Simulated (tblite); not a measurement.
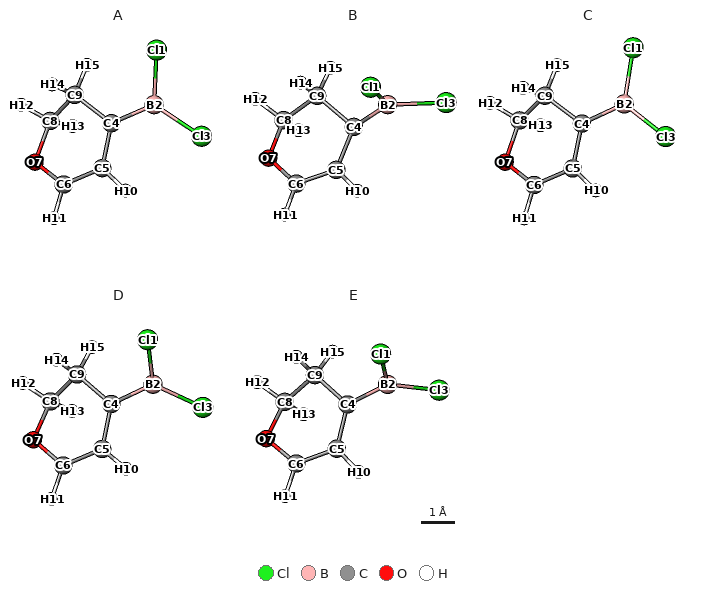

5 geometries from one relaxation of C$_{5}$H$_{6}$BCl$_{2}$O (multiplicity 2), in shuffled order. A ball-and-stick model, seen at a tilt.

Computed with GFN2-xTB geometry optimisation, gas phase in tblite. 

Put them in the order of the run, from the start to the converged end.

B, E, D, A, C. They are steps 0, 23, 32, 38, 92, at +39.3 kcal/mol, +12.5 kcal/mol, +8.31 kcal/mol, +2.19 kcal/mol relative to the last. After 92 geometry steps the energy has fallen by 39.3 kcal/mol. Cl1 moves most after the best rigid fit: 2.32 Å. Largest moves by element: Cl 2.32 Å, H 0.57 Å, C 0.51 Å, O 0.19 Å, B 0.07 Å. Some distances before and after: C4–C5 1.526 → 1.403 Å, B2–Cl3 1.846 → 1.739 Å, B2–C4 1.592 → 1.515 Å, C6–O7 1.399 → 1.332 Å. Bond angles that change, for instance: B2–C4–C5 111.5° → 123.4°, B2–C4–C9 112.0° → 122.2°, O7–C6–H11 119.6° → 112.3°. The run took 0.67 s on 1 thread of Arm Neoverse V2, on a shared host.
